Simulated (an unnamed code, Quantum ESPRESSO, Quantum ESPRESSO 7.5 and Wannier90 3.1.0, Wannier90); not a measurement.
# zigzag Pt chain, bond 2.40 Å, width 1.6 Å: Wannier functions and conductance

Wanted: localised orbitals and the quantum conductance of this wire: zigzag Pt chain, bond 2.40 Å, width 1.6 Å.

Main program and level: Quantum ESPRESSO 7.5 and Wannier90 3.1.0; plane-wave DFT, LDA, GBRV ultrasoft pseudopotentials (cross-check by the unnamed code with PAW datasets).

### 1. Set-up

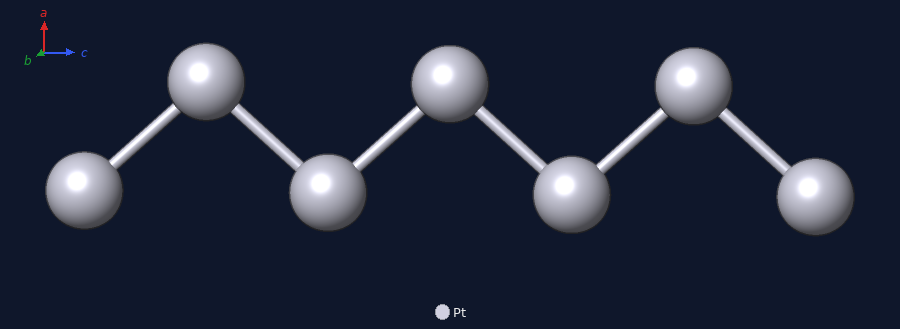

Start, viewed from the side, with the c axis across the page; platinum light grey. 1×1×3 cells are drawn. Some periodic images of atoms are drawn too.

The cell holds 2 atoms: 2 Pt. Cell: a = 9.000 Å, b = 8.000 Å, c = 3.578 Å, α = 90.0°, β = 90.0°, γ = 90.0°. Vacuum lies along a and b. The structure's axis is c.

### 2. Ground state

File scf.in:

```
&control
  prefix = 'scf'
  outdir = './out'
  pseudo_dir = './pseudo'
  calculation = 'scf'
  tprnfor = .true.
/
&system
  ibrav = 0
  nat = 2
  ntyp = 1
  ecutwfc = 34
  ecutrho = 170
  occupations = 'smearing'
  smearing = 'mv'
  degauss = 0.005
/
&electrons
  conv_thr = 1e-07
  mixing_beta = 0.4
  electron_maxstep = 120
  mixing_mode = 'local-TF'
/
ATOMIC_SPECIES
  Pt  195.0840  pt_lda_v1.4.uspp.F.UPF
CELL_PARAMETERS angstrom
  9.00000000000000 0.00000000000000 0.00000000000000
  0.00000000000000 8.00000000000000 0.00000000000000
  0.00000000000000 0.00000000000000 3.57770876399966
ATOMIC_POSITIONS crystal
  Pt  -0.088888888900 0.000000000000 0.000000000000
  Pt  0.088888888900 0.000000000000 0.500000000000
K_POINTS automatic
  1 1 20 0 0 0
```

The run is started by

```bash
> OMP_NUM_THREADS=1 mpirun -n 2 pw.x -nk 1 -in scf.in > scf.out
```

Output:

```text
Program PWSCF v.7.5 starts
[citation notice left out]

     Parallel version (MPI & OpenMP), running on       2 processor cores
     Number of MPI processes:                 2
     Threads/MPI process:                     1

     MPI processes distributed on     1 nodes
[...]
Current dimensions of program PWSCF are:
     Max number of different atomic species (ntypx) = 10
     Max number of k-points (npk) =  40000
     Max angular momentum in pseudopotentials (lmaxx) =  4
     Message from routine setup:
     using ibrav=0 with symmetry is DISCOURAGED, use correct ibrav instead

     R & G space division:  proc/nbgrp/npool/nimage =       2
     Subspace diagonalization in iterative solution of the eigenvalue problem:
     a serial algorithm will be used

     Parallelization info
     --------------------
     sticks:   dense  smooth     PW     G-vecs:    dense   smooth      PW
     Min        1744    1393    406                32516    23293    3672
     Max        1745    1394    407                32517    23294    3673
     Sum        3489    2787    813                65033    46587    7345

     Using Slab Decomposition

     bravais-lattice index     =            0
     lattice parameter (alat)  =      17.0075  a.u.
     unit-cell volume          =    1738.3374 (a.u.)^3
     number of atoms/cell      =            2
     number of atomic types    =            1
     number of electrons       =        32.00
     number of Kohn-Sham states=           20
     kinetic-energy cutoff     =      34.0000  Ry
     charge density cutoff     =     170.0000  Ry
     scf convergence threshold =      1.0E-07
     mixing beta               =       0.4000
     number of iterations used =            8  local-TF  mixing
     Exchange-correlation=  SLA  PZ   NOGX NOGC
                           (   1   1   0   0   0   0   0)

     celldm(1)=  17.007535  celldm(2)=   0.000000  celldm(3)=   0.000000
     celldm(4)=   0.000000  celldm(5)=   0.000000  celldm(6)=   0.000000

     crystal axes: (cart. coord. in units of alat)
               a(1) = (   1.000000   0.000000   0.000000 )
               a(2) = (   0.000000   0.888889   0.000000 )
               a(3) = (   0.000000   0.000000   0.397523 )

     reciprocal axes: (cart. coord. in units 2 pi/alat)
               b(1) = (  1.000000  0.000000  0.000000 )
               b(2) = (  0.000000  1.125000  0.000000 )
               b(3) = (  0.000000  0.000000  2.515576 )

     PseudoPot. # 1 for Pt read from file:
     ./pseudo/pt_lda_v1.4.uspp.F.UPF
     Pseudo is Ultrasoft + core correction, Zval = 16.0
     Generated by new atomic code, or converted to UPF format
     Using radial grid of  985 points,  6 beta functions with:
                l(1) =   0
                l(2) =   0
                l(3) =   1
                l(4) =   1
                l(5) =   2
                l(6) =   2
     Q(r) pseudized with  8 coefficients,  rinner =    1.300   1.300   1.300
                                                       1.300   1.300

     atomic species   valence    mass     pseudopotential
     Pt               16.00   195.08400     Pt( 1.00)

      8 Sym. Ops., with inversion, found ( 4 have fractional translation)

   Cartesian axes

     site n.     atom                  positions (alat units)
         1        Pt     tau(   1) = (  -0.0888889   0.0000000   0.0000000  )
         2        Pt     tau(   2) = (   0.0888889   0.0000000   0.1987616  )

     number of k points=    11  Marzari-Vanderbilt smearing, width (Ry)=  0.0050
                       cart. coord. in units 2pi/alat
        k(    1) = (   0.0000000   0.0000000   0.0000000), wk =   0.1000000
        k(    2) = (   0.0000000   0.0000000   0.1257788), wk =   0.2000000
        k(    3) = (   0.0000000   0.0000000   0.2515576), wk =   0.2000000
        k(    4) = (   0.0000000   0.0000000   0.3773365), wk =   0.2000000
        k(    5) = (   0.0000000   0.0000000   0.5031153), wk =   0.2000000
        k(    6) = (   0.0000000   0.0000000   0.6288941), wk =   0.2000000
        k(    7) = (   0.0000000   0.0000000   0.7546729), wk =   0.2000000
        k(    8) = (   0.0000000   0.0000000   0.8804518), wk =   0.2000000
        k(    9) = (   0.0000000   0.0000000   1.0062306), wk =   0.2000000
        k(   10) = (   0.0000000   0.0000000   1.1320094), wk =   0.2000000
        k(   11) = (   0.0000000   0.0000000  -1.2577882), wk =   0.1000000

     Dense  grid:    65033 G-vectors     FFT dimensions: (  72,  64,  30)

     Smooth grid:    46587 G-vectors     FFT dimensions: (  64,  60,  30)

     Estimated max dynamical RAM per process >     126.03 MB

     Estimated total dynamical RAM >     252.05 MB

     Initial potential from superposition of free atoms

     starting charge      31.0000, renormalised to      32.0000

     negative rho (up, down):  3.815E-01 0.000E+00
     Starting wfcs are   24 randomized atomic wfcs

     total cpu time spent up to now is        0.6 secs

     per-process dynamical memory:    34.2 Mb

     Self-consistent Calculation

     iteration #  1     ecut=    34.00 Ry     beta= 0.40
     Davidson diagonalization with overlap
     ethr =  1.00E-02,  avg # of iterations =  3.3

     negative rho (up, down):  4.239E-01 0.000E+00

     total cpu time spent up to now is        1.8 secs

     total energy              =    -421.00056416 Ry
     estimated scf accuracy    <       5.38585445 Ry

     iteration #  2     ecut=    34.00 Ry     beta= 0.40
[...]
negative rho (up, down):  4.362E-01 0.000E+00

[...]
total energy              =    -420.98080522 Ry
     estimated scf accuracy    <       0.86726127 Ry

     iteration #  3     ecut=    34.00 Ry     beta= 0.40
[...]
negative rho (up, down):  4.244E-01 0.000E+00

[...]
total energy              =    -421.09485718 Ry
     estimated scf accuracy    <       0.04682805 Ry

     iteration #  4     ecut=    34.00 Ry     beta= 0.40
[...]
negative rho (up, down):  4.130E-01 0.000E+00

[...]
total energy              =    -421.09882276 Ry
     estimated scf accuracy    <       0.01234685 Ry

     iteration #  5     ecut=    34.00 Ry     beta= 0.40
[...]
negative rho (up, down):  3.922E-01 0.000E+00

[...]
total energy              =    -421.09562714 Ry
     estimated scf accuracy    <       0.00835402 Ry

     iteration #  6     ecut=    34.00 Ry     beta= 0.40
[...]
negative rho (up, down):  3.664E-01 0.000E+00

[...]
total energy              =    -421.09401201 Ry
     estimated scf accuracy    <       0.00197403 Ry

     iteration #  7     ecut=    34.00 Ry     beta= 0.40
[...]
negative rho (up, down):  3.560E-01 0.000E+00

[...]
total energy              =    -421.09374829 Ry
     estimated scf accuracy    <       0.00049608 Ry

     iteration #  8     ecut=    34.00 Ry     beta= 0.40
[...]
negative rho (up, down):  3.479E-01 0.000E+00

[...]
total energy              =    -421.09357983 Ry
     estimated scf accuracy    <       0.00016750 Ry

     iteration #  9     ecut=    34.00 Ry     beta= 0.40
[...]
negative rho (up, down):  3.473E-01 0.000E+00

[...]
total energy              =    -421.09359709 Ry
     estimated scf accuracy    <       0.00005460 Ry

     iteration # 10     ecut=    34.00 Ry     beta= 0.40
[...]
negative rho (up, down):  3.472E-01 0.000E+00

[...]
total energy              =    -421.09359494 Ry
     estimated scf accuracy    <       0.00001921 Ry

     iteration # 11     ecut=    34.00 Ry     beta= 0.40
[...]
negative rho (up, down):  3.471E-01 0.000E+00

[...]
total energy              =    -421.09359757 Ry
     estimated scf accuracy    <       0.00000104 Ry

     iteration # 12     ecut=    34.00 Ry     beta= 0.40
[...]
negative rho (up, down):  3.471E-01 0.000E+00

[...]
total energy              =    -421.09359775 Ry
     estimated scf accuracy    <       0.00000016 Ry

     iteration # 13     ecut=    34.00 Ry     beta= 0.40
[...]
negative rho (up, down):  3.472E-01 0.000E+00

[...]
End of self-consistent calculation

          k = 0.0000 0.0000 0.0000 (  5839 PWs)   bands (ev):

   -54.5750 -54.3256 -54.0312 -53.9069 -53.3740 -53.2599  -7.3355  -6.8157
    -6.7313  -4.5650  -4.4914  -3.8782  -3.0862  -2.4752  -2.4261  -2.4056
    -1.8334  -1.5772   0.7256   1.7623

          k = 0.0000 0.0000 0.1258 (  5821 PWs)   bands (ev):

   -54.5751 -54.3302 -54.0276 -53.9062 -53.3733 -53.2606  -7.3010  -6.8380
    -6.6738  -4.5915  -4.5049  -3.8677  -3.0575  -2.4779  -2.4452  -2.4153
    -1.8778  -1.5396   0.7812   1.7984

          k = 0.0000 0.0000 0.2516 (  5797 PWs)   bands (ev):

   -54.5752 -54.3431 -54.0175 -53.9043 -53.3711 -53.2626  -7.1995  -6.8530
    -6.5535  -4.6626  -4.5447  -3.8364  -2.9804  -2.5068  -2.4874  -2.4393
    -1.9955  -1.4267   0.9423   1.9014

          k = 0.0000 0.0000 0.3773 (  5795 PWs)   bands (ev):

   -54.5750 -54.3624 -54.0029 -53.9015 -53.3677 -53.2660  -7.0379  -6.8417
    -6.3901  -4.7599  -4.6082  -3.7851  -2.8743  -2.6236  -2.5062  -2.4668
    -2.1464  -1.2389   1.1950   2.0595

          k = 0.0000 0.0000 0.5031 (  5801 PWs)   bands (ev):

   -54.5741 -54.3856 -53.9859 -53.8983 -53.3629 -53.2706  -6.8291  -6.8037
    -6.1863  -4.8654  -4.6904  -3.7153  -2.8022  -2.7590  -2.5367  -2.4870
    -2.2873  -0.9794   1.5228   2.2601

          k = 0.0000 0.0000 0.6289 (  5793 PWs)   bands (ev):

   -54.5720 -54.4109 -53.9682 -53.8953 -53.3570 -53.2763  -6.7397  -6.5952
    -5.9450  -4.9654  -4.7845  -3.6310  -3.0199  -2.6498  -2.5798  -2.4939
    -2.3970  -0.6542   1.9113   2.4899

[...]
the Fermi energy is    -2.4018 ev

!    total energy              =    -421.09359785 Ry
     estimated scf accuracy    <       0.00000007 Ry
     smearing contrib. (-TS)   =       0.00061784 Ry
     internal energy E=F+TS    =    -421.09421570 Ry

     The total energy is F=E-TS. E is the sum of the following terms:
     one-electron contribution =    -548.86297382 Ry
     hartree contribution      =     275.82919762 Ry
     xc contribution           =    -113.10502477 Ry
     ewald contribution        =     -34.95541473 Ry

     convergence has been achieved in  13 iterations

     negative rho (up, down):  3.472E-01 0.000E+00

     Forces acting on atoms (cartesian axes, Ry/au):

     atom    1 type  1   force =     0.04611967    0.00000000    0.00000000
     atom    2 type  1   force =    -0.04611967    0.00000000    0.00000000

     Total force =     0.065223     Total SCF correction =     0.000399

[...]
=------------------------------------------------------------------------------=
   JOB DONE.
=------------------------------------------------------------------------------=
```

Wall time 15 s (2 MPI ranks of Arm Neoverse V2, shared host); peak memory 0.28 GiB; 30 s of CPU time.

Read from the output:

```
free energy  : -5729.2703 eV
Fermi energy : -2.402 eV
```

The program's own clock; routines nest. Time by routine:

```
  routine  wall time (s)  calls
    PWSCF          14.33      1
electrons          13.53      1
  c_bands           7.85     13
  cegterg           7.54    143
    h_psi           6.15    522
     fftw           6.07  16058
 vloc_psi           5.53    522
 sum_band           2.79     13
  mix_rho           1.57     13
     newd           1.34     14
     ffts           0.85   1503
 init_run           0.53      1
   calbec           0.47    709
  wfcinit           0.32      1
```

The run needed 13 iterations to bring the estimated error under 1e-07 Ry; the largest force on any atom, held or free, is 1.19 eV/Å.

### 3. Full uniform mesh without symmetry

Wannier90 needs the states on a whole uniform mesh, listed point by point, without symmetry.

File nscf.in:

```
&control
  prefix = 'nscf'
  outdir = './out'
  pseudo_dir = './pseudo'
  calculation = 'nscf'
/
&system
  ibrav = 0
  nat = 2
  ntyp = 1
  ecutwfc = 34
  ecutrho = 170
  occupations = 'smearing'
  smearing = 'mv'
  degauss = 0.005
  nosym = .true.
  noinv = .true.
  nbnd = 40
/
&electrons
  conv_thr = 1e-09
  mixing_beta = 0.4
  electron_maxstep = 120
  mixing_mode = 'local-TF'
  diago_full_acc = .true.
/
ATOMIC_SPECIES
  Pt  195.0840  pt_lda_v1.4.uspp.F.UPF
CELL_PARAMETERS angstrom
  9.00000000000000 0.00000000000000 0.00000000000000
  0.00000000000000 8.00000000000000 0.00000000000000
  0.00000000000000 0.00000000000000 3.57770876399966
ATOMIC_POSITIONS crystal
  Pt  -0.088888888900 0.000000000000 0.000000000000
  Pt  0.088888888900 0.000000000000 0.500000000000
K_POINTS crystal
10
  0.0000000000 0.0000000000 0.0000000000 0.1
  0.0000000000 0.0000000000 0.1000000000 0.1
  0.0000000000 0.0000000000 0.2000000000 0.1
  0.0000000000 0.0000000000 0.3000000000 0.1
  0.0000000000 0.0000000000 0.4000000000 0.1
  0.0000000000 0.0000000000 0.5000000000 0.1
  0.0000000000 0.0000000000 0.6000000000 0.1
  0.0000000000 0.0000000000 0.7000000000 0.1
  0.0000000000 0.0000000000 0.8000000000 0.1
  0.0000000000 0.0000000000 0.9000000000 0.1
```

The run is started by

```bash
> cp -r out/scf.save out/nscf.save
> cp out/scf.xml out/nscf.xml
> OMP_NUM_THREADS=1 mpirun -n 2 pw.x -nk 1 -in nscf.in > nscf.out
```

Output:

```text
[banner, memory and clock lines left out]
Program PWSCF v.7.5 starts
[citation notice left out]

[...]
bravais-lattice index     =            0
     lattice parameter (alat)  =      17.0075  a.u.
     unit-cell volume          =    1738.3374 (a.u.)^3
     number of atoms/cell      =            2
     number of atomic types    =            1
     number of electrons       =        32.00
     number of Kohn-Sham states=           40
     kinetic-energy cutoff     =      34.0000  Ry
     charge density cutoff     =     170.0000  Ry
     Exchange-correlation=  SLA  PZ   NOGX NOGC
                           (   1   1   0   0   0   0   0)

[...]
PseudoPot. # 1 for Pt read from file:
     ./pseudo/pt_lda_v1.4.uspp.F.UPF
     Pseudo is Ultrasoft + core correction, Zval = 16.0
     Generated by new atomic code, or converted to UPF format
     Using radial grid of  985 points,  6 beta functions with:
                l(1) =   0
                l(2) =   0
                l(3) =   1
                l(4) =   1
                l(5) =   2
                l(6) =   2
     Q(r) pseudized with  8 coefficients,  rinner =    1.300   1.300   1.300
                                                       1.300   1.300

     atomic species   valence    mass     pseudopotential
     Pt               16.00   195.08400     Pt( 1.00)

     No symmetry found

[...]
number of k points=    10  Marzari-Vanderbilt smearing, width (Ry)=  0.0050
[...]
Dense  grid:    65033 G-vectors     FFT dimensions: (  72,  64,  30)

     Smooth grid:    46587 G-vectors     FFT dimensions: (  64,  60,  25)

     The potential is recalculated from file :
     ./out/nscf.save/charge-density

     negative rho (up, down):  3.472E-01 0.000E+00
     Starting wfcs are   24 randomized atomic wfcs +   16 random wfcs

     Band Structure Calculation
     Davidson diagonalization with overlap

     ethr =  3.13E-12,  avg # of iterations = 61.7

     End of band structure calculation

          k = 0.0000 0.0000 0.0000 (  5839 PWs)   bands (ev):

   -54.5761 -54.3268 -54.0323 -53.9081 -53.3743 -53.2602  -7.3366  -6.8171
    -6.7326  -4.5657  -4.4922  -3.8784  -3.0869  -2.4755  -2.4273  -2.4063
    -1.8345  -1.5777   0.7254   1.7610   3.4907   4.3606   4.9515   5.1062
     5.1227   6.3050   7.2662   7.4644   8.6946   9.5323  10.1541  10.5617
    10.6233  10.6476  11.5675  11.6541  12.0173  12.1307  12.2074  12.2855

          k = 0.0000 0.0000 0.2516 (  5797 PWs)   bands (ev):

   -54.5763 -54.3443 -54.0186 -53.9055 -53.3714 -53.2629  -7.2006  -6.8543
    -6.5548  -4.6633  -4.5455  -3.8366  -2.9810  -2.5080  -2.4876  -2.4399
    -1.9966  -1.4272   0.9422   1.9001   3.6054   4.4367   5.0437   5.2377
     5.2380   6.2717   6.4271   7.4670   8.8392   9.6113  10.0814  10.4754
    10.6559  10.7448  10.8429  11.1230  11.5076  11.7919  11.8096  12.3987

[...]
the Fermi energy is    -2.4014 ev
     (compare with:    -2.4018 eV, computed in scf)

[...]
```

The job ended after 17 s (2 MPI ranks; peak memory 0.13 GiB; 35 s of CPU time).

Read from the output:

| Property | Result |
| --- | --- |
| Fermi energy | -2.401 eV |

The program's own clock; routines nest. Time by routine:

```
     routine  wall time (s)  calls
       PWSCF          16.89      1
   electrons          16.59      1
     c_bands          16.59      1
     cegterg          16.14     35
       h_psi           9.41    662
    vloc_psi           8.38    662
        fftw            7.6  22494
     cdiaghg           0.98    627
h_psi:calbec            0.5    662
      calbec            0.5    662
  add_vuspsi           0.49    662
       s_psi           0.48    662
    init_run            0.2      1
       g_psi           0.11    617
```

(Continued in part 2 of 5.)

[Logs are printed without paths, hosts, clocks, repeated set-up lines and the standing remarks that a program may print on its own settings, such as how far it seeks lower states.]

[Hosts, paths, dates, database ids (printed as entryN), source tags and the programs' standing remarks are cut or masked in the printed files.]

[Maps of the electrostatic potential energy from the unnamed code leave out the sawtooth potential of an applied field or a dipole correction, so their vacuum need not be flat; planar profiles and work functions include it.]
